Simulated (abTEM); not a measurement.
# NiTe₂ along [210]: contrast against defocus

NiTe₂ (space group P3̄m1, No. 164), with a = 3.901 Å and c = 5.245 Å. Simulated picture (abTEM, multislice) for a parallel beam of 100 keV electrons through 20 Å of crystal, with a spherical aberration of 10 µm and a 35 mrad aperture. Underfocus counts as positive. On the right, the intensity at the marked columns in five pictures at separate settings of the focus.

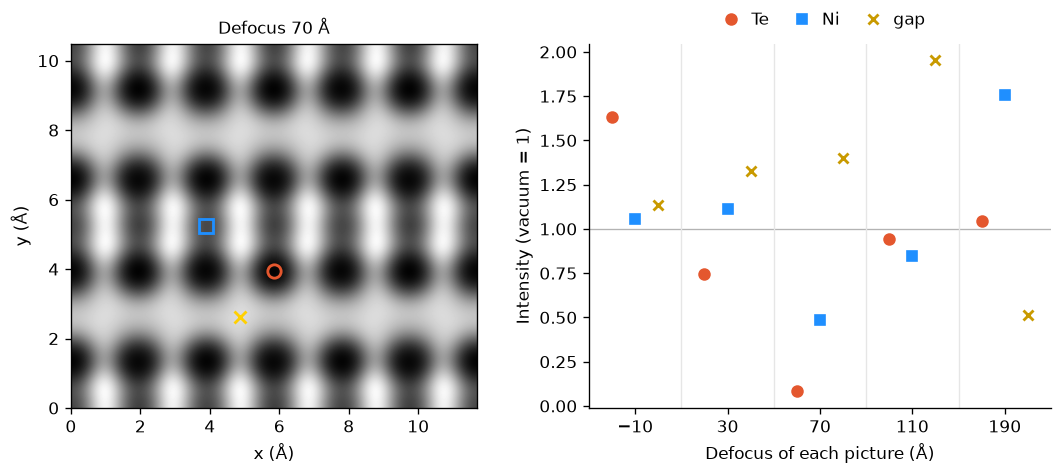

The Te column is dark at a defocus of 70 Å (0.08 of the vacuum level) and bright at −10 Å (1.63). Whether atoms look dark or bright is a matter of focus, which is why such pictures are read beside a simulation. In the picture shown, the darkest of these places is the Te column (0.08) and the brightest the gap (1.40).

The run (abTEM, HRTEM image, NiTe2) took 5.4 s on 1 thread of Arm Neoverse V1, shared host.
